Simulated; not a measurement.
# How the lattice of BiSb takes up heat

BiSb (space group F4̄3m, No. 216), a = 7.142 Å. The phonons behind the curve were computed with PBE from force constants that density-functional perturbation theory gave on 2 × 2 × 2 wavevectors (a plane-wave cutoff of 420 eV and 10 × 10 × 10 k-points), at the computed lattice constants.

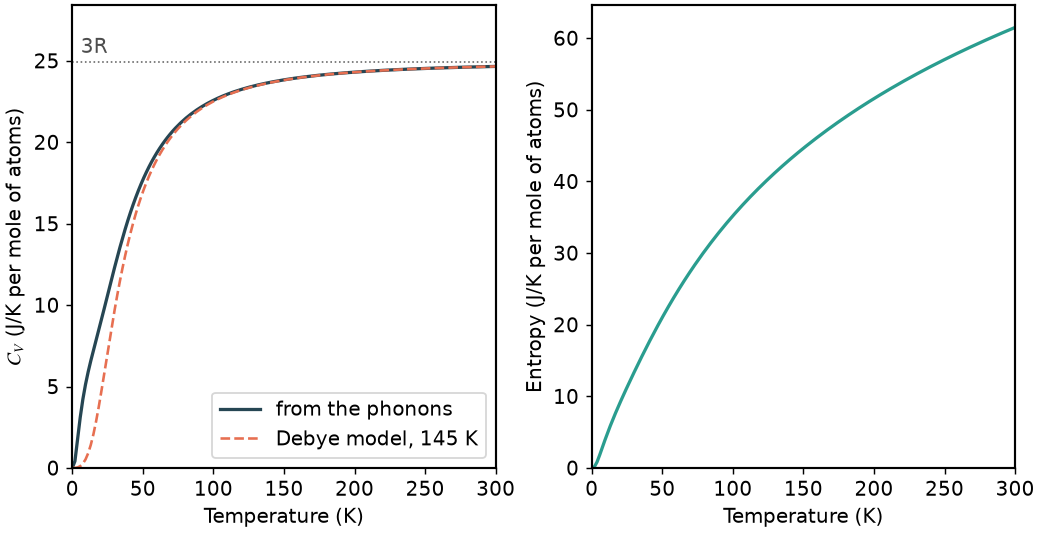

At 300 K the heat capacity is 24.7 J/K per mole of atoms, 99 % of the classical 3R = 24.9. Half of 3R is reached at 30 K and 90 % at 97 K. The highest phonon frequency is 116 cm⁻¹, which corresponds to 167 K: far below that temperature the stiffest modes are hardly excited. The dashed line is a Debye model with 145 K, taken from the second moment of the spectrum. It departs most near 13 K, where it is 5.2 J/K lower than the sum over the computed modes. The vibrational entropy at 300 K is 61.6 J/K per mole of atoms. The calculation is harmonic and at constant volume, so a measured heat capacity at constant pressure lies somewhat higher at high temperature.

This is a hypothetical crystal: its structure was drawn up for calculations, not measured.

The run (DFPT phonons, PBE, BiSb, 2 atoms, k-mesh 10×10×10, cutoff 420 eV, q-mesh 2×2×2) took 56 s on 4 threads of Arm Neoverse V2, shared host.
